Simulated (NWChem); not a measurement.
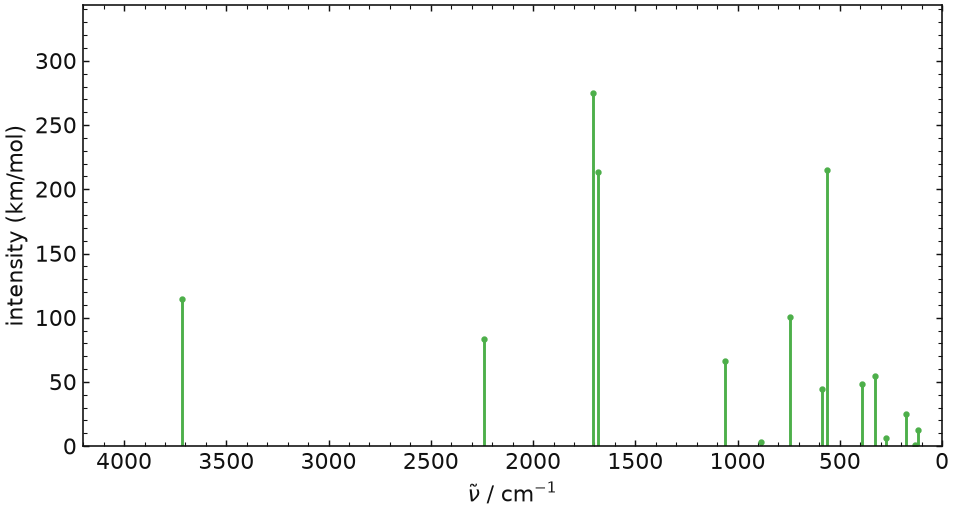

Unscaled harmonic wavenumbers and double-harmonic intensities, PBE/def2-SVP (dispersion D3(BJ)) in NWChem, at a geometry relaxed at this level, isolated molecule. Modes within 2 cm⁻¹ of each other count as one line, with their intensities summed.

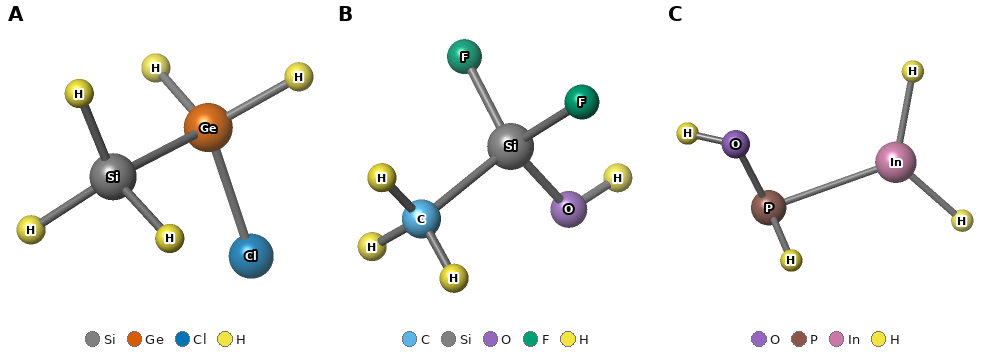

Whose IR spectrum is this? Choose among the lettered structures.

Answer. Structure C, InPH₄O (trivalent P–OH tautomer), SMILES O[PH][InH2], singlet. It has its most intense lines at 1707.2, 563.9 and 1681.1 cm⁻¹.

Known limits of this run: core potentials past krypton; double-zeta basis.

Time and hardware: 3 timed runs behind this (inputs of 7 to 9 atoms) took 2.9 to 13 min of wall time each, on one thread of various AMD EPYC and Intel Xeon processors. The hosts were shared with other jobs.
